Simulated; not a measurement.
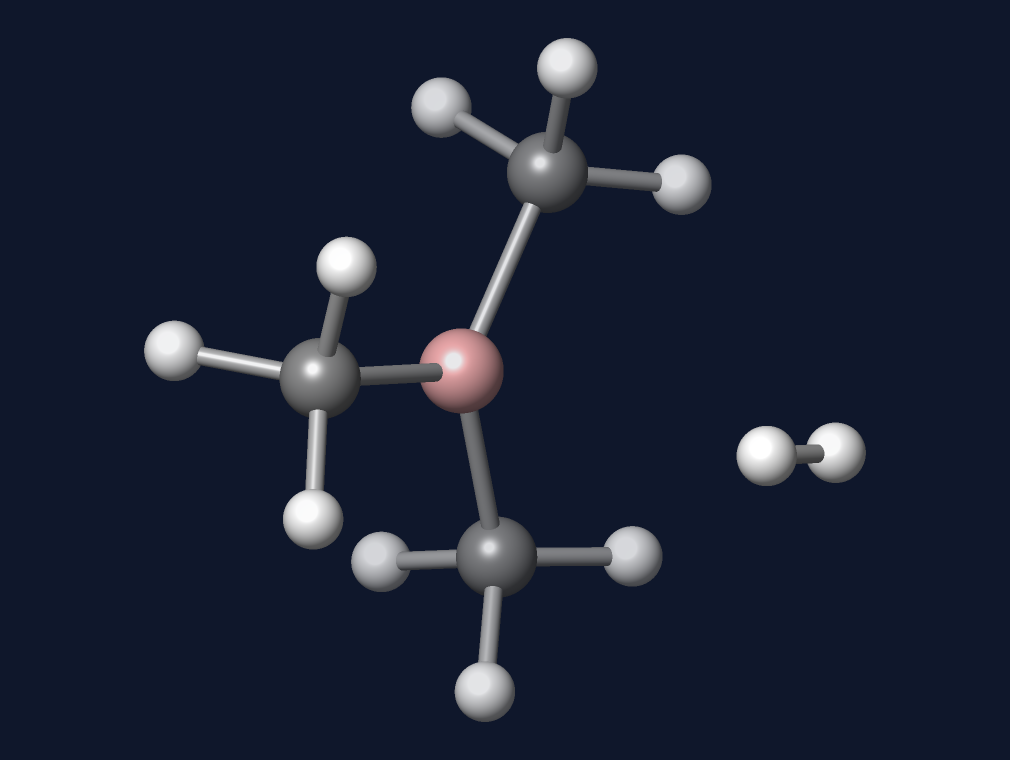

The picture shows a molecular structure as a ball-and-stick model. Colours: boron pink, carbon grey, hydrogen white.

The geometry was computed by an optimisation with PBE0-D4/def2-TZVP. No frequency run is at hand to confirm it as a minimum.

Describe the molecule.

Formula C3H11B. Judged by distances it falls into 2 fragments: C3H9B, H2. This geometry has Cs symmetry. Coordination: 1 B trigonal planar; 3 C tetrahedral.

The PBE0-D4/def2-TZVP run behind this (15 atoms in its input) needed 43 s of wall time on 4 threads of Arm Neoverse V2. The host was shared with other jobs. The program was a development build.
